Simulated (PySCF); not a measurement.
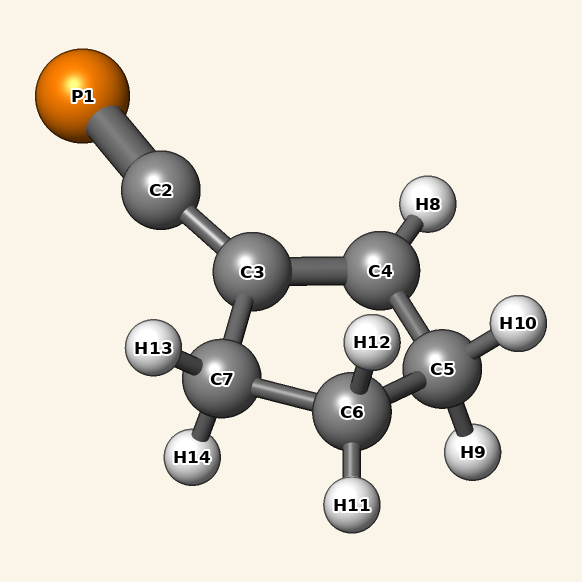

The thickness of each stick grows with its Mayer bond order. Geometry: a distorted geometry made from a computed GFN2-xTB structure, not a minimum. Level of theory: PBE0/pcSseg-1 (PySCF 2.14.0).

Which bond has the highest Mayer bond order?

P1–C2, 2.65, at a length of 1.602 Å.

List the Mayer bond orders of P1–C2, C2–C3, C3–C4, C3–C7, C4–C5, C4–H8, C5–C6, C5–H9, C5–H10, C6–C7, C6–H11, C6–H12, C7–H13, C7–H14.

```tsv
bond	Mayer order	length (Å)
P1–C2	2.65	1.602
C2–C3	1.11	1.397
C3–C4	1.69	1.379
C3–C7	1.03	1.512
C4–C5	1.03	1.448
C4–H8	1.00	1.065
C5–C6	1.02	1.561
C5–H9	0.91	1.135
C5–H10	0.94	1.062
C6–C7	1.01	1.552
C6–H11	0.96	1.085
C6–H12	0.96	1.163
C7–H13	0.95	1.075
C7–H14	0.93	1.068
```

Cost: the PBE0/pcSseg-1 NMR shielding run behind this (14 atoms in its input) took 22 s (wall time) on one thread (processor not recorded).
